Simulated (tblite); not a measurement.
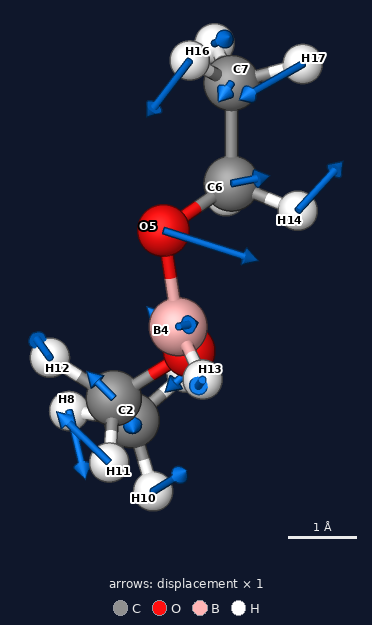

A relaxation of C4H11BO2. The starting structure is drawn; blue arrows show the displacements, at their true length. The two geometries are superimposed by the best rigid fit.

A ball-and-stick model, seen from a free direction.

Computed with GFN2-xTB geometry optimisation, gas phase in tblite. 

**What happened in the run?**

Over 166 geometry steps the energy falls by 46.9 kcal/mol. An O atom moves most after the best rigid fit: 1.52 Å. By element the largest moves are O 1.52 Å, H 1.50 Å, C 0.65 Å, B 0.48 Å. Among the contacts that change: B–O 1.485 → 1.341 Å, B–O 1.461 → 1.357 Å, C–H 1.124 → 1.087 Å, C–C 1.500 → 1.524 Å. Among the angles between lasting bonds that change: B–O–C 104.1° → 122.9°, C–O–B 111.8° → 122.7°, O–B–H 117.8° → 123.1°. Groups turn about C–O by about 95°, B–O by about 85°, C–O by about 85°.

Time and hardware: the GFN2-xTB geometry optimisation behind this (18 atoms in its input) took 0.7 s on one thread of Arm Neoverse V2, with a peak memory of 0.18 GiB. The host was shared with other jobs, which can slow a run.
